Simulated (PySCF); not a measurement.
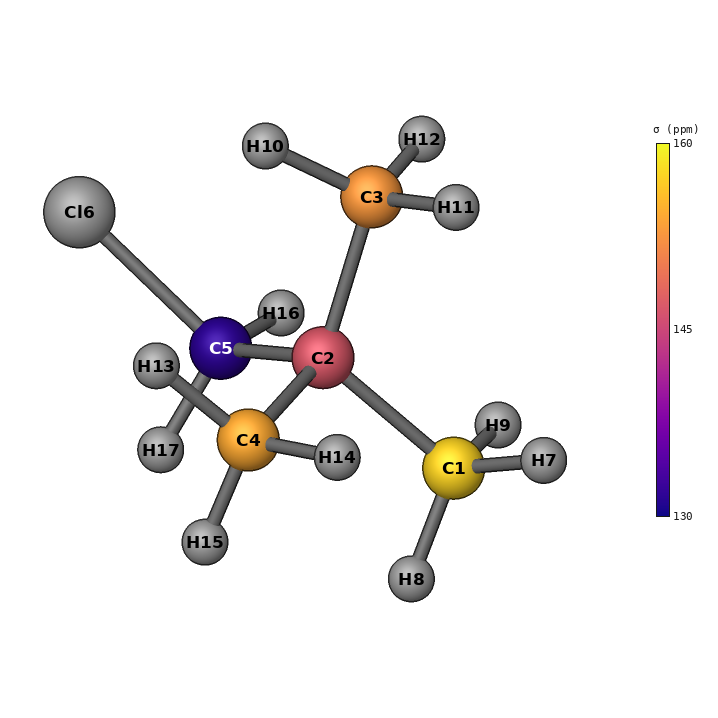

Atoms are coloured by their isotropic NMR shieldings (C only, the others grey). Geometry: a frame of a GFN2-xTB molecular-dynamics simulation, not a minimum. Method: GIAO PBE0/pcSseg-1 NMR shielding, non-relativistic, gas phase (PySCF 2.14.0).

Question: Which C atom is the most shielded (lowest chemical shift)?

Answer: C1 (157.3 ppm).

Question: Which C atom is the least shielded (highest chemical shift)?

Answer: C5 (131.7 ppm).

Question: How wide is the range of C shifts?

Answer: 25.6 ppm.

List the isotropic NMR shieldings of the C atoms.

```csv
atom,σ (ppm)
C1,157.3
C2,147.0
C3,152.8
C4,154.2
C5,131.7
```

Cost: the PBE0/pcSseg-1 NMR shielding run behind this (17 atoms in its input) needed 53 s of wall time on one thread (processor not recorded).
